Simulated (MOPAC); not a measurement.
# CIBrF (SMILES F[C](Br)I): an attempt with MOPAC

Wanted: energy and gradient of CIBrF.

The results are computed with MOPAC 23.2.5.

5 further runs of the same task are left out: 2 that didn't finish, 3 set aside as unsound or not needed.

## Step 1: The structure to begin with

The species is CIBrF (4 atoms), meant as a doublet with charge 0. As SMILES, `F[C](Br)I`. The coordinates come from a GFN2-xTB relaxation.

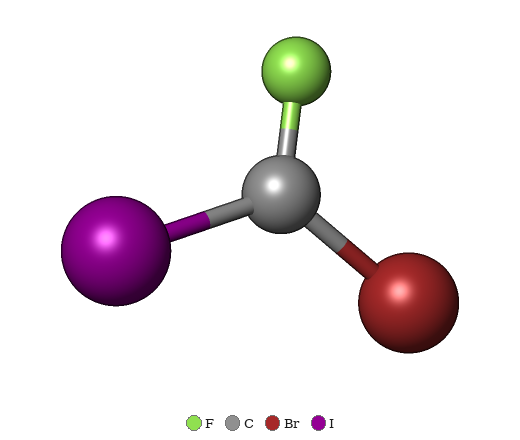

The structure, seen from a chosen angle (fluorine green, carbon grey, bromine red, iodine purple).

## Step 2: The run

input.mop

```
eps=24.9 open(1,1) shift=100 rhf 1scf gradients ++
doublet itry=5 pl field=(-0.2,0,1.5) pm6-dh2x threads=1 aux(precision=6)


F     0.000000  0    0.000000  0    0.000000  0   0   0   0
C     1.333317  1    0.000000  0    0.000000  0   1   0   0
Br    1.845894  1  116.920300  1    0.000000  0   2   1   0
I     2.063846  1  118.298380  1 -177.941110  1   2   1   3
```

On the command line:

```bash
$ mopac input.mop
```

input.out:

```text
MOPAC v23.2.5
PM6-DH2X CALCULATION RESULTS

 *  PM6-DH2X   - CORRECT DISPERSION, HALOGEN AND HYDROGEN BOND TERMS USING PM6-DH2X
 *  DOUBLET    - SPIN STATE DEFINED AS A DOUBLET
 *  FIELD      - AN EXTERNAL ELECTRIC FIELD IS TO BE USED
 *  RHF        - RESTRICTED HARTREE-FOCK CALCULATION
 *  OPEN(M,N)  - THERE ARE 1 ELECTRONS IN 1 LEVELS
 *  EPS=24.9   - USE COSMO IMPLICIT SOLVATION MODEL
 *  1SCF       - DO 1 SCF AND THEN STOP
 *  THREADS=1  - MULTI-THREADING NOT USED
 *  SHIFT      - A DAMPING FACTOR OF  100.00 DEFINED
 *  ITRY=      - DO A MAXIMUM OF     5 ITERATIONS FOR SCF
 *  AUX        - OUTPUT AUXILIARY INFORMATION
 *  GRADIENTS  - ALL GRADIENTS TO BE PRINTED
 *  PL         - MONITOR CONVERGENCE IN DENSITY MATRIX
eps=24.9 open(1,1) shift=100 rhf 1scf gradients doublet itry=5 pl field=(-0.2,0,1.5) pm6-dh2x threads=1 aux(precision=6)

  ATOM    CHEMICAL      BOND LENGTH      BOND ANGLE     TWIST ANGLE
 NUMBER    SYMBOL       (ANGSTROMS)      (DEGREES)       (DEGREES)
   (I)                     NA:I           NB:NA:I       NC:NB:NA:I       NA    NB    NC
     1       F          0.00000000       0.0000000       0.0000000        0     0     0
     2       C          1.33331700  *    0.0000000       0.0000000        1     0     0
     3      Br          1.84589400  *  116.9203000  *    0.0000000        2     1     0
     4       I          2.06384600  *  118.2983800  * -177.9411100  *     2     1     3

          CARTESIAN COORDINATES

    NO.       ATOM           X           Y           Z

     1         F          0.0000      0.0000      0.0000
     2         C          1.3333      0.0000      0.0000
     3        Br          2.1690      1.6459      0.0000
     4         I          2.3117     -1.8160     -0.0653

           Empirical Formula: C F Br I  =     4 atoms

      MOLECULAR POINT GROUP   :   Cs

 DOUBLET STATE CALCULATION

      THERE ARE   12 DOUBLY FILLED LEVELS

      RHF CALCULATION, NO. OF DOUBLY OCCUPIED LEVELS = 12

                       NO. OF SINGLY OCCUPIED LEVELS =    1

          THE ELECTRIC FIELD IS  -0.20000   0.00000   1.50000 VOLTS/ANGSTROM

 ALL CONVERGERS ARE NOW FORCED ON
 SHIFT=10, PULAY ON, CAMP-KING ON
 AND ITERATION COUNTER RESET

 ITERATION   1 PLS= 0.100E+01 0.000E+00 ENERGY     1465.656473 DELTAE 1365.6564727
 ITERATION   2 PLS= 0.111E+01 0.000E+00 ENERGY      103.184743 DELTAE-1362.4717298
 ITERATION   3 PLS= 0.151E+00 0.000E+00 ENERGY       61.951702 DELTAE  -41.2330410
 ITERATION   4 PLS= 0.893E-01 0.000E+00 ENERGY       47.817289 DELTAE  -14.1344129

          """""""""""""UNABLE TO ACHIEVE SELF-CONSISTENCE

          DELTAE=  -0.1413E+02     DELTAP=   0.3860E-01

 -------------------------------------------------------------------------------
 eps=24.9 open(1,1) shift=100 rhf 1scf gradients doublet itry=5 pl field=(-0.2,0,1.5) pm6-dh2x threads=1 aux(precision=6)

     A FAILURE HAS OCCURRED, TREAT RESULTS WITH CAUTION!!
      ++++----**** FAILED TO ACHIEVE SCF. ****----++++

                              PM6-DH2X CALCULATION

 FOR SOME REASON THE SCF CALCULATION FAILED.

 THE RESULTS WOULD BE MEANINGLESS, SO WILL NOT BE PRINTED.
 TRY TO FIND THE REASON FOR THE FAILURE BY USING 'PL'.

 CHECK YOUR GEOMETRY AND ALSO TRY USING SHIFT OR PULAY.

 CLOSED-SHELL ORGANIC MOLECULES SHOULD HAVE GOOD SCF CONVERGENCE,
 CHECK THEIR TOTAL CHARGE WITH THE 'LEWIS' KEYWORD,
 AND CHECK THEIR PROTONATION WITH THE 'ADD-H' KEYWORD.

  ATOM    CHEMICAL      BOND LENGTH      BOND ANGLE     TWIST ANGLE
 NUMBER    SYMBOL       (ANGSTROMS)      (DEGREES)       (DEGREES)
   (I)                     NA:I           NB:NA:I       NC:NB:NA:I       NA    NB    NC
     1       F          0.00000000       0.0000000       0.0000000        0     0     0
     2       C          1.33331700  *    0.0000000       0.0000000        1     0     0
     3      Br          1.84589400  *  116.9203000  *    0.0000000        2     1     0
     4       I          2.06384600  *  118.2983800  * -177.9411100  *     2     1     3

          THE SCF CALCULATION FAILED.

          UNABLE TO ACHIEVE SELF-CONSISTENCE

 *                                                                            *
 *     Error and normal termination messages reported in this calculation     *
 *                                                                            *
 * THE SCF CALCULATION FAILED.                                                *
 * UNABLE TO ACHIEVE SELF-CONSISTENCE                                         *
 * JOB ENDED NORMALLY                                                         *
 *                                                                            *

 TOTAL JOB TIME:             0.02 SECONDS

 == MOPAC DONE ==
```

Wall time 0.04 s (1 thread of Arm Neoverse N1, shared host).

## Step 3: What went wrong

The iterations ended before the threshold was met.

The telling line is `THE SCF CALCULATION FAILED.`. What is wrong: the iteration cap is too low for convergence.
